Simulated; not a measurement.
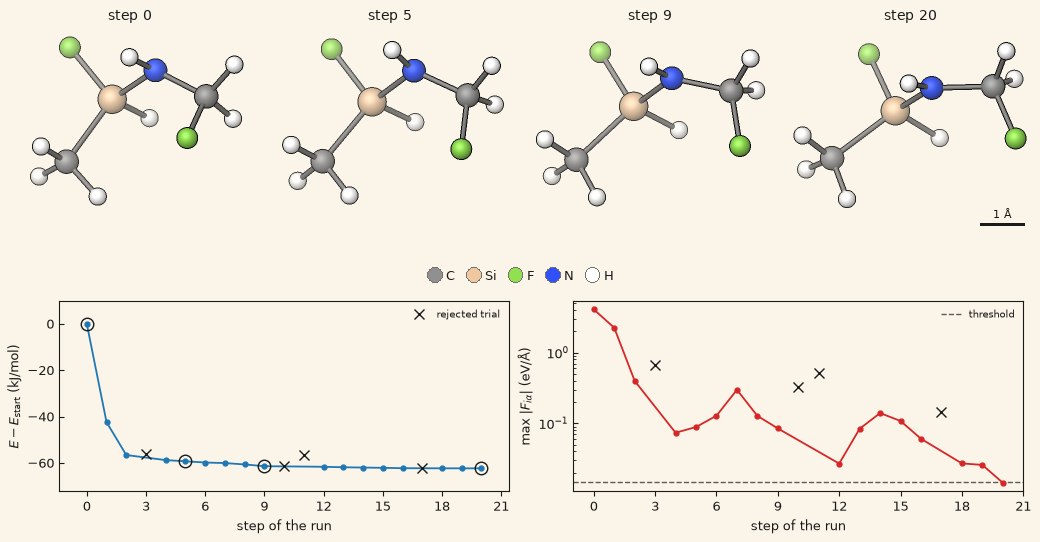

Frames of a relaxation of C₂H₇F₂NSi, marked on the history of the run. Style: ball-and-stick. Shown from a free direction.

The run was meant to prepare an end point of a later path (torsion) calculation, from a guessed geometry; whether the relaxed structure still is that end point isn't judged here.

These are results of RKS PBE-D4/def2-SVP, not measurements. Set-up: no spin polarisation; force threshold 0.015 eV/Å; at most 40 steps.

Question: Describe the path.

Answer: After 16 accepted moves (20 points after the start) the energy has fallen by 62.3 kJ/mol. Largest force component: 4.1 eV/Å at the start, 0.014 eV/Å at the end. The line search rejected the trial steps at points 3, 10, 11, 17 of the run, counted from 0. The atom that moves furthest after the best rigid fit is an F atom (1.18 Å). By element the largest moves are F 1.18 Å, H 0.95 Å, N 0.58 Å, C 0.35 Å, Si 0.29 Å. Among the contacts that change: N–Si 1.642 → 1.742 Å, H–N 1.088 → 1.024 Å, C–H 1.053 → 1.108 Å, F–Si 1.593 → 1.648 Å. Bond angles that change, for instance: Si–N–H 108.6° → 118.8°, C–N–H 104.4° → 114.4°, F–Si–N 104.4° → 110.2°. Cost: 50 s on 2 threads of Intel(R) Xeon(R) Platinum 8488C (Sapphire Rapids), with other jobs on the host, peak memory 0.18 GiB. From step 0 to 5: an F atom moves most (0.46 Å), energy −59.3 kJ/mol. From step 5 to 9: an F atom moves most (0.45 Å), energy −2.12 kJ/mol. From step 9 to 20: F and H atoms move most (0.40 Å), energy −0.93 kJ/mol.
